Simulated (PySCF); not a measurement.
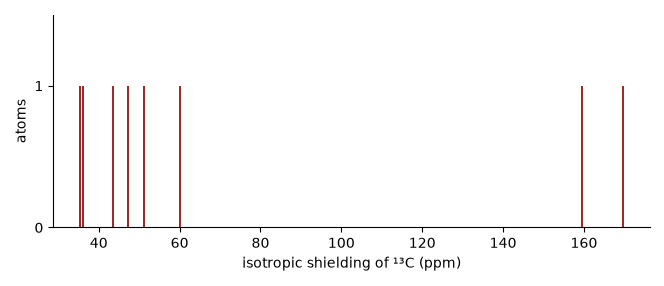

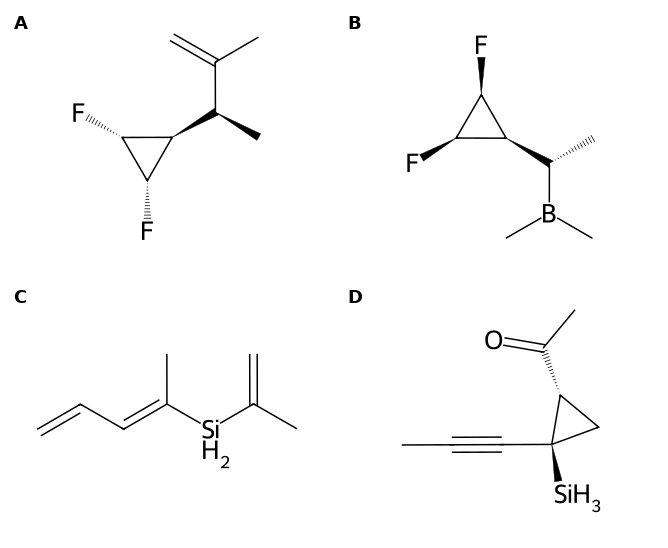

The sticks are computed shieldings of one of the molecules, for one fixed geometry (GFN2-xTB) with near-equal lines merged to their mean. Low shielding means a high chemical shift. Method: GIAO PBE0/pcSseg-1 NMR shielding, non-relativistic, gas phase (PySCF 2.14.0).

Match the spectrum to a structure.

C, `C=C/C=C(\C)[SiH2]C(=C)C`. Its 8 C atoms give lines at 35.4, 36.0, 43.6, 47.3, 51.2, 60.1, 159.6, 169.6 ppm.

The geometry is semi-empirical. Around B, Si such bond lengths and angles can be off by a tenth of an ångström or more and by several degrees, and values that hang on the shape move with them.

Run times: 4 timed runs behind this (PBE0/pcSseg-1 NMR shielding; inputs of 22 to 23 atoms) took 85 s to 1.8 min of wall time each, on one thread of Arm Neoverse N1. The hosts were shared, so the times are rough.
